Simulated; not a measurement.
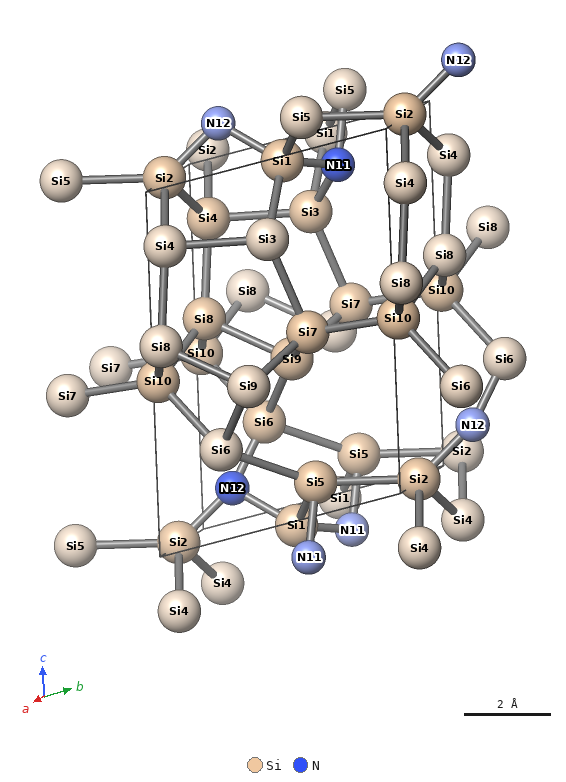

**Figure 1.** The structure as given in the input (ball-and-stick view of the cell of the calculation, seen slightly off an axis; neighbours outside the cell are drawn fainter; atoms are numbered from 1 in the order of the input). An atom can appear more than once, as a periodic image.

Si$_{5}$N: geometry relaxation

- system: Si$_{5}$N (P1, 12 atoms in the cell)
- method: DFT PBE, scalar-relativistic, plane waves, PAW

The structure was made by a generator, so it may or may not be a known phase. The run did not end well. Figures and captions count atoms from 1; the log counts them from 0 in places.

### Output
```
Engine: dft, x86_64-unknown-linux-gnu
Pseudopotentials: kind: paw
Pseudopotential: Si, paw, valence charge 4, recommended cutoff 420 eV (normal), Si.paw
Pseudopotential: N, paw, valence charge 5, recommended cutoff 420 eV (normal), N.paw
Functional definition: PBE
  parameter kappa = 0.804
  parameter beta = 0.06672455060314922
  exchange = pbe_x(kappa = kappa, mu = beta*pi^2/3)
  correlation = pbe_c(beta = beta)
Crystal: 12 atoms, lattice volume = 213.350 Å³
Basis set: ecut = 420 eV, 4181 PW (Γ), exchange–correlation on 54×90×120 points (8 copies of the dense FFT grid, shifted against one another)
Bands: 37, of which v1, the nominal top of the filled ones, is band 25 counted from 1 (24 counted from 0)
Symmetry: 1 space group operations
Space group: P1 (ITA 1), of the structure as read, at distance tolerance 6.0e-5 Å
k-points: 184 of 360 (time reversal used)
Non-local potential: Si, projectors of the file, l = 0: 2, l = 1: 2, l = 2: 2
Non-local potential: N, projectors of the file, l = 0: 2, l = 1: 2, l = 2: 1
PAW form: soft (Blöchl's): semilocal exchange-correlation on the pseudo side does not see the compensation charge
PAW one-centre angular grid: Si, 110 points (default); XC on 64 Gauss nodes
PAW one-centre angular grid: N, 110 points (default); XC on 64 Gauss nodes
Initial density: superposition of atomic densities (neutral atoms: chi_scale 0, normalization atom), corrected by the library's trained network
Initial wavefunctions: pseudopotential atomic-orbital guess
Functional: x = pbe(κ = 0.804, μ = 0.2195149727645171), c = pbe(β = 0.06672455060314922)
SCF iter   1: F=—  HF=-7124.115978 eV  |F-HF|=—  |Δ(HF+E_count)|=         —  Δρ=4.31e-3  dr2=5.44e-2  ethr=1.77e-3  ⟨swp⟩=7.5  Hψ=37326  notcnv=0  defer=18
preconditioner: auto → Kerker (q_TF=auto, 2.142 Å⁻¹)  [metal: Δε(μ)=0.051 eV  Ē_g=8.829 eV  σ=0.100 eV  W_gap=0.27  n_scr=36 (ndim 8)  ℏωp=18.0 eV  f_vac=0.000  D(μ)=0.44/eV (n_scr^D=0)]
SCF iter   2: F=—  HF=-7124.110953 eV  |F-HF|=—  |Δ(HF+E_count)|=   5.03e-3  Δρ=2.49e-3  dr2=1.83e-2  ethr=1.09e-4  ⟨swp⟩=1.9  Hψ=10663  notcnv=0  defer=19
SCF iter   3: F=—  HF=-7124.109504 eV  |F-HF|=—  |Δ(HF+E_count)|=   1.45e-3  Δρ=1.17e-3  dr2=3.96e-3  ethr=3.66e-5  ⟨swp⟩=2.2  Hψ=8990  notcnv=0  defer=19
SCF iter   4: F=—  HF=-7124.109015 eV  |F-HF|=—  |Δ(HF+E_count)|=   4.89e-4  Δρ=2.87e-4  dr2=2.58e-4  ethr=7.91e-6  ⟨swp⟩=2.0  Hψ=10225  notcnv=0  defer=19
SCF iter   5: F=—  HF=-7124.109125 eV  |F-HF|=—  |Δ(HF+E_count)|=   1.10e-4  Δρ=1.07e-4  dr2=6.08e-5  ethr=5.16e-7  ⟨swp⟩=2.9  Hψ=10730  notcnv=0  defer=19
SCF iter   6: F=—  HF=-7124.109190 eV  |F-HF|=—  |Δ(HF+E_count)|=   6.58e-5  Δρ=5.60e-5  dr2=1.47e-5  ethr=1.22e-7  ⟨swp⟩=2.2  Hψ=9140  notcnv=0  defer=19
SCF iter   7: F=—  HF=-7124.109191 eV  |F-HF|=—  |Δ(HF+E_count)|=   1.02e-6  Δρ=4.14e-5  dr2=4.80e-6  ethr=2.93e-8  ⟨swp⟩=2.0  Hψ=10255  notcnv=0  defer=19
SCF iter   8: F=—  HF=-7124.109191 eV  |F-HF|=—  |Δ(HF+E_count)|=   1.98e-7  Δρ=6.92e-6  dr2=2.66e-7  ethr=9.59e-9  ⟨swp⟩=2.0  Hψ=10312  notcnv=0  defer=19
SCF iter   9: F=-7124.109191 eV  HF=-7124.109191 eV  |F-HF|=5.49e-9  |Δ(HF+E_count)|=   6.30e-8  Δρ=1.71e-6  dr2=1.13e-8  ethr=2.00e-10  ⟨swp⟩=10.9  Hψ=32500  notcnv=0
SCF 1 converged in 9 iterations: F = -7124.109191 eV  dr2 = 1.13e-8
  greatest PAW one-centre occupation: 0.801 electrons in one spin orbital (limit 2), on the N atom at site 10 (counted from 0), in its partial waves of l = 0
relax step   1: F+E_penalty+E_count = -7124.10919126 eV  Δ(F+E_penalty+E_count) = +0.000e0 eV  max|allowed force component| = 8.089e-2 eV/Å  Δτ_max = 0.0000 Å  P = +0.064 GPa  Ω = 213.350 Å³  (9 SCF iters, dr2 threshold 1.00e-7 eV, accepted)
Crystal: 12 atoms, lattice volume = 213.739 Å³
Basis set: ecut = 420 eV, 4187 PW (Γ), exchange–correlation on 54×90×120 points (8 copies of the dense FFT grid, shifted against one another)
Initial density: handed on by an earlier stage of this run
Initial wavefunctions: those handed on with the density
iter 1 solved again at ethr=5.53e-6 eV; its pass at ethr=3.10e-3 eV (dr2=2.77e-3 eV) is discarded
SCF iter   1: F=—  HF=-7124.115087 eV  |F-HF|=—  |Δ(HF+E_count)|=         —  Δρ=1.09e-3  dr2=2.93e-3  ethr=5.53e-6  ⟨swp⟩=2.6  Hψ=35920  notcnv=0
preconditioner: auto → Kerker (q_TF=auto, 2.142 Å⁻¹)  [metal: Δε(μ)=0.054 eV  Ē_g=8.806 eV  σ=0.100 eV  W_gap=0.29  n_scr=38 (ndim 8)  ℏωp=18.0 eV  f_vac=0.001  D(μ)=0.44/eV (n_scr^D=0)]
SCF iter   2: F=—  HF=-7124.114785 eV  |F-HF|=—  |Δ(HF+E_count)|=   3.03e-4  Δρ=6.41e-4  dr2=1.07e-3  ethr=5.53e-6  ⟨swp⟩=1.0  Hψ=6808  notcnv=0
SCF iter   3: F=—  HF=-7124.114635 eV  |F-HF|=—  |Δ(HF+E_count)|=   1.50e-4  Δρ=1.63e-4  dr2=7.73e-5  ethr=2.14e-6  ⟨swp⟩=2.2  Hψ=10638  notcnv=0
SCF iter   4: F=—  HF=-7124.114678 eV  |F-HF|=—  |Δ(HF+E_count)|=   4.25e-5  Δρ=4.81e-5  dr2=1.30e-5  ethr=1.55e-7  ⟨swp⟩=2.0  Hψ=10853  notcnv=0
SCF iter   5: F=—  HF=-7124.114677 eV  |F-HF|=—  |Δ(HF+E_count)|=   1.83e-7  Δρ=1.49e-5  dr2=1.61e-6  ethr=2.60e-8  ⟨swp⟩=1.7  Hψ=8353  notcnv=0
SCF iter   6: F=-7124.114677 eV  HF=-7124.114678 eV  |F-HF|=1.90e-7  |Δ(HF+E_count)|=   8.26e-8  Δρ=8.63e-6  dr2=3.52e-7  ethr=1.06e-9  ⟨swp⟩=6.9  Hψ=30246  notcnv=0
SCF 2 converged in 6 iterations: F = -7124.114677 eV  dr2 = 3.52e-7
relax step   2: F+E_penalty+E_count = -7124.11467734 eV  Δ(F+E_penalty+E_count) = -5.486e-3 eV  max|allowed force component| = 7.889e-2 eV/Å  Δτ_max = 0.0166 Å  P = -0.025 GPa  Ω = 213.739 Å³  energy of the carried Pulay correction = -2.458e-4 eV  (6 SCF iters, dr2 threshold 5.31e-7 eV, accepted)
Crystal: 12 atoms, lattice volume = 213.759 Å³
Basis set: ecut = 420 eV, 4189 PW (Γ), exchange–correlation on 54×90×120 points (8 copies of the dense FFT grid, shifted against one another)
iter 1 solved again at ethr=8.26e-7 eV; its pass at ethr=3.10e-3 eV (dr2=4.13e-4 eV) is discarded
SCF iter   1: F=—  HF=-7124.116065 eV  |F-HF|=—  |Δ(HF+E_count)|=         —  Δρ=4.17e-4  dr2=4.35e-4  ethr=8.26e-7  ⟨swp⟩=3.2  Hψ=35192  notcnv=0
preconditioner: auto → Kerker (q_TF=auto, 2.142 Å⁻¹)  [metal: Δε(μ)=0.071 eV  Ē_g=8.808 eV  σ=0.100 eV  W_gap=0.38  n_scr=36 (ndim 8)  ℏωp=18.0 eV  f_vac=0.001  D(μ)=0.40/eV (n_scr^D=0)]
SCF iter   2: F=—  HF=-7124.116017 eV  |F-HF|=—  |Δ(HF+E_count)|=   4.86e-5  Δρ=2.41e-4  dr2=1.47e-4  ethr=8.26e-7  ⟨swp⟩=1.0  Hψ=6808  notcnv=0
SCF iter   3: F=—  HF=-7124.116050 eV  |F-HF|=—  |Δ(HF+E_count)|=   3.33e-5  Δρ=2.77e-5  dr2=2.45e-6  ethr=2.95e-7  ⟨swp⟩=2.5  Hψ=9949  notcnv=0
SCF iter   4: F=—  HF=-7124.116050 eV  |F-HF|=—  |Δ(HF+E_count)|=   3.19e-7  Δρ=1.87e-5  dr2=1.15e-6  ethr=7.78e-10  ⟨swp⟩=7.8  Hψ=34057  notcnv=0
SCF iter   5: F=-7124.116050 eV  HF=-7124.116050 eV  |F-HF|=3.18e-8  |Δ(HF+E_count)|=   1.08e-7  Δρ=5.67e-6  dr2=1.49e-7  ethr=7.78e-10  ⟨swp⟩=3.0  Hψ=26560  notcnv=0
SCF 3 converged in 5 iterations: F = -7124.116050 eV  dr2 = 1.49e-7
relax step   3: F+E_penalty+E_count = -7124.11605010 eV  Δ(F+E_penalty+E_count) = -1.373e-3 eV  max|allowed force component| = 5.352e-2 eV/Å  Δτ_max = 0.0085 Å  P = -0.009 GPa  Ω = 213.759 Å³  energy of the carried Pulay correction = -2.586e-4 eV  (5 SCF iters, dr2 threshold 3.89e-7 eV, accepted)
Crystal: 12 atoms, lattice volume = 213.738 Å³
Basis set: ecut = 420 eV, 4183 PW (Γ), exchange–correlation on 54×90×120 points (8 copies of the dense FFT grid, shifted against one another)
iter 1 solved again at ethr=2.42e-6 eV; its pass at ethr=3.10e-3 eV (dr2=1.21e-3 eV) is discarded
SCF iter   1: F=—  HF=-7124.117192 eV  |F-HF|=—  |Δ(HF+E_count)|=         —  Δρ=7.15e-4  dr2=1.29e-3  ethr=2.42e-6  ⟨swp⟩=3.3  Hψ=36459  notcnv=0
preconditioner: auto → Kerker (q_TF=auto, 2.142 Å⁻¹)  [metal: Δε(μ)=0.067 eV  Ē_g=8.809 eV  σ=0.100 eV  W_gap=0.36  n_scr=36 (ndim 8)  ℏωp=18.0 eV  f_vac=0.001  D(μ)=0.36/eV (n_scr^D=0)]
SCF iter   2: F=—  HF=-7124.117021 eV  |F-HF|=—  |Δ(HF+E_count)|=   1.71e-4  Δρ=4.10e-4  dr2=4.28e-4  ethr=2.42e-6  ⟨swp⟩=1.0  Hψ=6808  notcnv=0
SCF iter   3: F=—  HF=-7124.116947 eV  |F-HF|=—  |Δ(HF+E_count)|=   7.39e-5  Δρ=5.77e-5  dr2=9.74e-6  ethr=8.56e-7  ⟨swp⟩=2.7  Hψ=10307  notcnv=0
SCF iter   4: F=—  HF=-7124.117014 eV  |F-HF|=—  |Δ(HF+E_count)|=   6.74e-5  Δρ=3.54e-5  dr2=4.37e-6  ethr=1.95e-8  ⟨swp⟩=2.0  Hψ=11370  notcnv=0
SCF iter   5: F=—  HF=-7124.117014 eV  |F-HF|=—  |Δ(HF+E_count)|=   3.13e-7  Δρ=9.14e-6  dr2=4.90e-7  ethr=8.74e-9  ⟨swp⟩=2.4  Hψ=10646  notcnv=0
SCF iter   6: F=-7124.117014 eV  HF=-7124.117014 eV  |F-HF|=5.16e-9  |Δ(HF+E_count)|=   9.18e-8  Δρ=2.85e-6  dr2=4.92e-8  ethr=3.58e-10  ⟨swp⟩=6.0  Hψ=27215  notcnv=0
SCF 4 converged in 6 iterations: F = -7124.117014 eV  dr2 = 4.92e-8
relax step   4: F+E_penalty+E_count = -7124.11701426 eV  Δ(F+E_penalty+E_count) = -9.642e-4 eV  max|allowed force component| = 2.060e-2 eV/Å  Δτ_max = 0.0145 Å  P = -0.004 GPa  Ω = 213.738 Å³  energy of the carried Pulay correction = -2.457e-4 eV  (6 SCF iters, dr2 threshold 1.79e-7 eV, accepted)
Crystal: 12 atoms, lattice volume = 213.715 Å³
iter 1 solved again at ethr=9.86e-8 eV; its pass at ethr=3.10e-3 eV (dr2=4.93e-5 eV) is discarded
SCF iter   1: F=—  HF=-7124.117031 eV  |F-HF|=—  |Δ(HF+E_count)|=         —  Δρ=1.70e-4  dr2=5.41e-5  ethr=9.86e-8  ⟨swp⟩=3.0  Hψ=35115  notcnv=0
preconditioner: auto → Kerker (q_TF=auto, 2.142 Å⁻¹)  [metal: Δε(μ)=0.066 eV  Ē_g=8.809 eV  σ=0.100 eV  W_gap=0.35  n_scr=36 (ndim 8)  ℏωp=18.0 eV  f_vac=0.001  D(μ)=0.36/eV (n_scr^D=0)]
SCF iter   2: F=—  HF=-7124.117080 eV  |F-HF|=—  |Δ(HF+E_count)|=   4.88e-5  Δρ=9.77e-5  dr2=1.87e-5  ethr=9.86e-8  ⟨swp⟩=1.0  Hψ=6808  notcnv=0
SCF iter   3: F=—  HF=-7124.117090 eV  |F-HF|=—  |Δ(HF+E_count)|=   1.04e-5  Δρ=1.62e-5  dr2=7.10e-7  ethr=3.75e-8  ⟨swp⟩=2.0  Hψ=10680  notcnv=0
SCF iter   4: F=—  HF=-7124.117090 eV  |F-HF|=—  |Δ(HF+E_count)|=   6.13e-8  Δρ=6.48e-6  dr2=1.61e-7  ethr=1.42e-9  ⟨swp⟩=2.0  Hψ=11074  notcnv=0
```

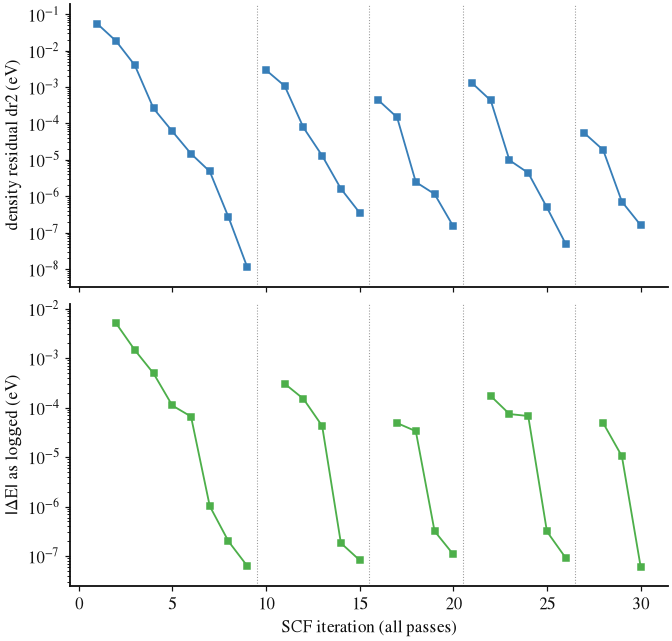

**Figure 2.** Convergence of the self-consistent field: density residual dr2 and size of the energy change against the SCF iteration. Dotted lines part the SCF passes that the log prints in full.

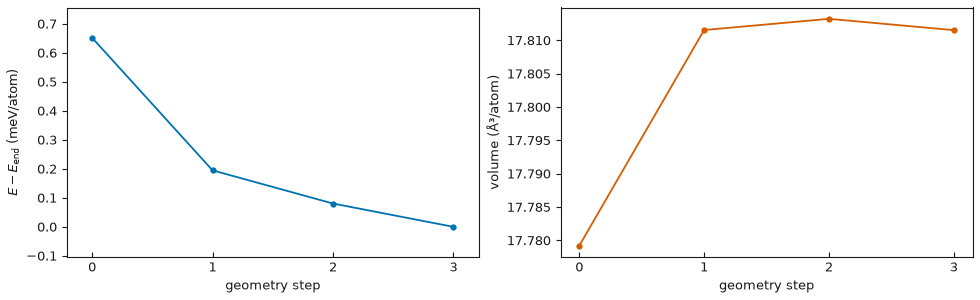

**Figure 3.** Progress of the relaxation, step by step (the first geometry is step 0 here and step 1 in the log).

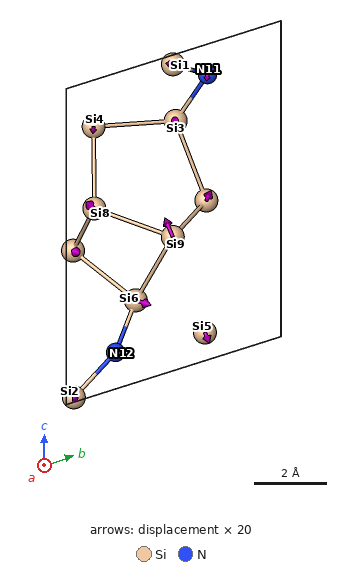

**Figure 4.** The starting structure with the displacements (without the part carried along by the change of the cell) as pink arrows, magnified 20 times (ball-and-stick view of the cell of the calculation, along the a axis). The run was cut off at its time limit before the relaxation converged, so the last structure is only a point on the way. Si9 moves most relative to the cell: 0.033 Å. Largest moves by element: Si 0.033 Å, N 0.012 Å. Cell: a 3.982 → 3.964 Å (−0.5 %), b 6.384 → 6.373 Å (−0.2 %), c 8.974 → 9.032 Å (+0.6 %), α 71.6° → 71.8°, β 81.6° → 81.8°, γ 82.4° → 82.8°. Volume +0.2 %. Among the contacts that change: Si6–Si10 2.430 → 2.443 Å, Si7–Si9 2.544 → 2.534 Å, Si8–Si10 2.406 → 2.397 Å, Si8–Si9 2.367 → 2.360 Å. Among the angles that change: Si9–Si6–N12 118.1° → 120.2°. The space group stays P1 (No. 1). After 3 geometry steps the energy has fallen by 0.7 meV per atom. The largest force component goes from 0.081 to 0.021 eV/Å. The pressure goes from 0.06 to 0.00 GPa. (Atoms are counted from 1 in the order of the input.)

### Trajectory as extended XYZ (Å, eV, eV/Å), 4 frames, from step=1 to step=4
```
12
Lattice="3.9824 0.0000 0.0000 0.8408 6.3286 0.0000 1.3046 2.6785 8.4652" Properties=species:S:1:pos:R:3:forces:R:3 step=1 energy=-7124.10919 pressure_GPa=0.06
Si    4.1216    5.7423    8.2154    0.0000   0.0175   0.0539
Si    3.0657    0.2608    0.1294    0.0077   0.0369  -0.0090
Si    1.7997    5.3354    6.6758   -0.0217   0.0421   0.0333
Si    2.4474    3.0896    7.2207   -0.0089  -0.0256  -0.0162
Si    4.4715    4.3257    0.7564   -0.0224  -0.0225  -0.0014
Si    1.8027    2.7449    2.2042    0.0195   0.0602  -0.0809
Si    1.3642    5.4827    4.2825   -0.0072   0.0610   0.0198
Si    2.8905    2.4128    5.0184    0.0024   0.0015   0.0476
Si    3.2171    4.2736    3.5918   -0.0235  -0.0214   0.0105
Si    0.8857    1.4832    4.0681    0.0373  -0.0432  -0.0279
N     2.7184    6.5809    7.6488    0.0082  -0.0411  -0.0676
N     2.5986    1.7632    0.9797    0.0084  -0.0654   0.0381
12
Lattice="3.9632 -0.0077 0.0026 0.8245 6.3322 0.0120 1.2987 2.6935 8.5206" Properties=species:S:1:pos:R:3:forces:R:3 step=2 energy=-7124.11468 pressure_GPa=-0.03
Si    4.0948    5.7486    8.2781   -0.0308   0.0038   0.0235
Si    3.0443    0.2558    0.1338   -0.0043   0.0208  -0.0430
Si    1.7803    5.3478    6.7278   -0.0038   0.0075   0.0089
Si    2.4306    3.0981    7.2648    0.0149  -0.0001   0.0141
Si    4.4433    4.3206    0.7616    0.0063  -0.0072   0.0080
Si    1.7964    2.7515    2.2117    0.0107   0.0760  -0.0072
Si    1.3474    5.5016    4.3322   -0.0176  -0.0046  -0.0399
Si    2.8840    2.4187    5.0639   -0.0131  -0.0068  -0.0316
Si    3.1889    4.2781    3.6311   -0.0061  -0.0127   0.0490
Si    0.8904    1.4938    4.0892    0.0257   0.0025   0.0313
N     2.6974    6.5907    7.7042    0.0194  -0.0003  -0.0361
N     2.5828    1.7569    0.9906   -0.0014  -0.0789   0.0230
12
Lattice="3.9640 -0.0095 0.0028 0.8218 6.3276 0.0079 1.2981 2.6857 8.5235" Properties=species:S:1:pos:R:3:forces:R:3 step=3 energy=-7124.11605 pressure_GPa=-0.01
Si    4.0913    5.7355    8.2805   -0.0198  -0.0049   0.0081
Si    3.0437    0.2539    0.1295    0.0001   0.0170  -0.0158
Si    1.7753    5.3382    6.7282    0.0068   0.0041   0.0053
Si    2.4298    3.0893    7.2655    0.0069  -0.0010   0.0007
Si    4.4432    4.3153    0.7568    0.0120   0.0042   0.0003
Si    1.7977    2.7530    2.2100    0.0106   0.0529   0.0071
Si    1.3429    5.4965    4.3310   -0.0176  -0.0090  -0.0249
Si    2.8874    2.4098    5.0658   -0.0011  -0.0040  -0.0175
Si    3.1861    4.2717    3.6387   -0.0040  -0.0183   0.0249
Si    0.8951    1.4913    4.0902    0.0081   0.0094   0.0171
N     2.6967    6.5794    7.7021    0.0002   0.0030  -0.0150
N     2.5804    1.7518    0.9909   -0.0021  -0.0535   0.0099
12
Lattice="3.9644 -0.0130 0.0009 0.8162 6.3204 0.0045 1.2917 2.6778 8.5288" Properties=species:S:1:pos:R:3:forces:R:3 step=4 energy=-7124.11701 pressure_GPa=-0.00
Si    4.0796    5.7197    8.2846    0.0141  -0.0092  -0.0096
Si    3.0436    0.2531    0.1237   -0.0067   0.0083   0.0058
Si    1.7631    5.3275    6.7303    0.0025  -0.0058  -0.0011
Si    2.4240    3.0792    7.2658    0.0049   0.0062   0.0025
Si    4.4433    4.3094    0.7483    0.0089  -0.0032  -0.0132
Si    1.7996    2.7575    2.2087   -0.0033   0.0116   0.0130
Si    1.3295    5.4876    4.3298   -0.0024  -0.0016   0.0004
Si    2.8892    2.3954    5.0699    0.0032  -0.0030   0.0110
Si    3.1765    4.2594    3.6517    0.0000   0.0016  -0.0043
Si    0.8976    1.4891    4.0917   -0.0042  -0.0015  -0.0075
N     2.6893    6.5673    7.7004   -0.0206   0.0086   0.0133
N     2.5741    1.7448    0.9919    0.0036  -0.0120  -0.0101
```

This output came from the following input.

### The input
```yaml
crystal:
  lattice:
    - [3.9824295543, 0.0, 0.0]
    - [0.8407535105, 6.328615435, 0.0]
    - [1.3046001643, 2.6785246498, 8.4651877987]
  atoms:
    - { symbol: Si, position: [0.6121800907, 0.4966109792, 0.9704877077] }
    - { symbol: Si, position: [0.7574622177, 0.0347421672, 0.0152824367] }
    - { symbol: Si, position: [0.0860427646, 0.5092873071, 0.7886189316] }
    - { symbol: Si, position: [0.308273595, 0.1271806391, 0.8529881508] }
    - { symbol: Si, position: [0.9572149597, 0.6456886864, 0.0893548694] }
    - { symbol: Si, position: [0.2990706436, 0.3235315341, 0.2603816032] }
    - { symbol: Si, position: [0.0391447984, 0.6522176134, 0.5058950449] }
    - { symbol: Si, position: [0.5041018441, 0.1303372668, 0.5928295964] }
    - { symbol: Si, position: [0.5641698489, 0.4957089148, 0.4242997474] }
    - { symbol: Si, position: [0.0584231526, 0.0309677939, 0.4805689756] }
    - { symbol: "N", position: [0.2477940912, 0.6574401828, 0.903560755] }
    - { symbol: "N", position: [0.5661219936, 0.2296202488, 0.1157321812] }
basis:
  ecutwfc: 420
kpoints:
  mp_grid: { grid: [10, 6, 6] }
hamiltonian:
  xc: pbe
scf:
  occupations: { method: gaussian, width: 0.1 }
output:
  forces: true
  stress: true
  eigenvalues: true
relax:
  adjacent_minimum: "off"
  f_tol: 0.01
  max_steps: 80
  cell: { stress_tol: 0.05 }
```

Launch command:
```bash
dft run input.yaml --threads 1 --pin off --max-ram 2560MiB --backend cpu --events-out ev --progress --plain --runs-dir out
```

### What the run reported

| quantity | value |
| --- | --- |
| outcome | stopped at the time limit |
| space group (tolerance 0.01 Å) | P1 (1) |
| final cell | a = 3.964 Å, b = 6.373 Å, c = 9.032 Å, α = 71.76°, β = 81.82°, γ = 82.83° |
| hardware | 1 thread of Intel Xeon @ 2.70GHz, 189 GiB of memory available, shared host |
| wall time | 13 min |
| peak memory | 1.3 GiB |

### What went wrong

The run was cut off by its time limit, so the output is incomplete.
